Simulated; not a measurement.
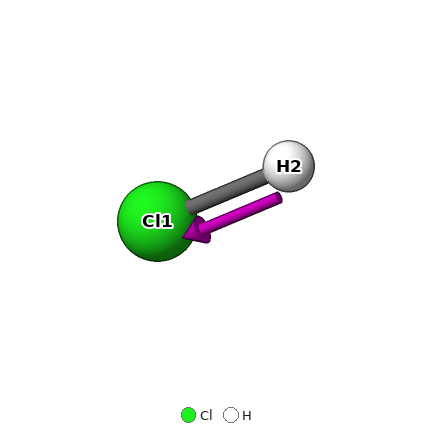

The arrows show one normal mode. Harmonic vibrations computed with RKS PBE0-D4/def2-TZVP at a stationary point of the same level.

What kind of motion is it?

Answer. Mostly Cl–H stretching.

At what wavenumber does it lie?

Answer. 2997 cm⁻¹; it is mode 1 of 1 counted from the lowest.

The PBE0-D4/def2-TZVP vibrational analysis behind this (2 atoms in its input) took 1.7 s of wall time on 2 threads of Arm Neoverse V1. The host was shared with other jobs. The program was a development build.
